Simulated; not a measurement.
# Single-point calculation of NH₄ (charge +1)

NH₄, charge +1, computed with r2SCAN/6-31G*, RKS, dispersion D4.

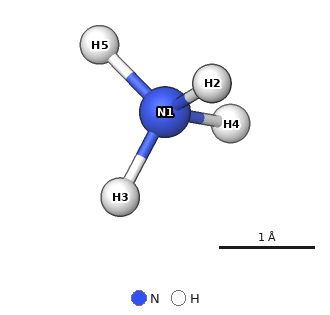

The structure as given in the input (ball-and-stick view, seen at a tilt; atoms are numbered from 1 in the order of the input). Bond lengths as drawn: H–N 1.03 to 1.05 Å.

## Results in brief

```csv
quantity,value
outcome,converged
total energy,−56.853299 hartree
SCF energy,−56.853205 hartree
dispersion energy,−0.000094 hartree
basis functions,23
SCF solution under orbital rotations,stable
hardware,"1 thread of Intel Xeon @ 2.70GHz, 189 GiB of memory available, shared host"
peak memory,0.086 GiB
```

## Input file
```yaml
crystal:
  periodic: [false, false, false]
  atoms:
    - {symbol: "N", position_ang: [-1.025840, 1.209840, 0.694660]}
    - {symbol: H, position_ang: [-0.959520, 1.159970, 1.716940]}
    - {symbol: H, position_ang: [-1.994170, 1.041260, 0.400840]}
    - {symbol: H, position_ang: [-0.407350, 0.478670, 0.274500]}
    - {symbol: H, position_ang: [-0.720750, 2.134300, 0.371520]}
basis:
  gaussian:
    orbitals: "6-31G*"
total_charge: 1
hamiltonian:
  xc: r2scan
  dispersion: d4
```

Launched with:
```bash
dft run in.yaml --threads 1 --pin off --max-ram 2610MiB --events-out events.jsonl --progress --plain --runs-dir runs
```

## What the program printed
```
Functional definition: r2SCAN
  name "r2SCAN"
  parameter k0 = 0.174
  parameter k1 = 0.065
  parameter a1 = 4.9479
  exchange = r2scan_x(k0 = k0, k1 = k1, a1 = a1)
  correlation = r2scan_c
264 factors; integrals over basis functions are off by at most 6.3e-4 eV
mean field evaluation 1: about -1534.4540 eV, gradient 8.2e1 eV
mean field evaluation 2: about -1526.5026 eV, gradient 9.6e1 eV
mean field evaluation 4: about -1547.0576 eV, gradient 1.5e-1 eV
mean field evaluation 8: about -1547.0545 eV, gradient 8.1e-3 eV
mean field -1547.05453051 eV, -56.8532053648 hartree, gradient 5.4e-5 eV, S^2 0.000000; 0 other end points of the search recorded, 0 dependent functions left out
reference -1547.05453396 eV, -56.8532054917 hartree; 5, 5 occupied and 18, 18 virtual orbitals, 264 factors
Total energy: -1547.05708244 eV, -56.8532991468 hartree
```

Timing: the run behind this (5 atoms in its input) took 0.49 s (wall time) on one thread of Intel Xeon at 2.7 GHz. The machine was shared with other jobs. The program was a development build.
